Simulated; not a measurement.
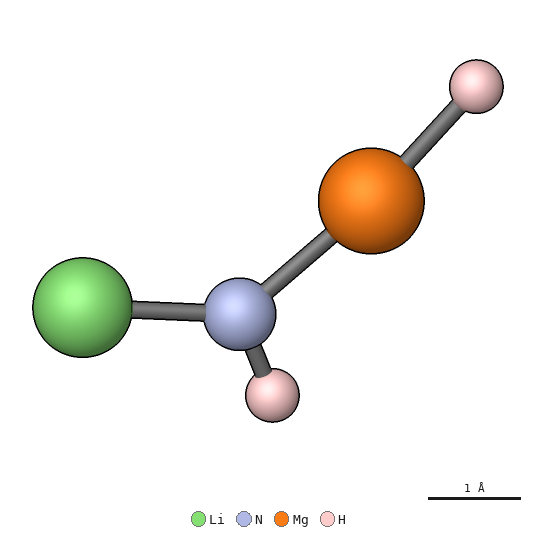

A ball-and-stick model of a molecule.

The geometry was computed by an optimisation with PBE-D4/def2-SVP. No frequency run is at hand to confirm it as a minimum.

**Give the formula.**

H₂LiMgN, 5 atoms: 2 hydrogen, 1 lithium, 1 magnesium and 1 nitrogen.

**How many bonds of each kind are drawn?**

1 Li–N, 1 Mg–H, 1 Mg–N, 1 N–H. Sticks follow a distance rule.

Cost: the run behind this (5 atoms in its input) took 19 s on 2 threads of Arm Neoverse V1. The host was shared with other jobs. The program was a development build.
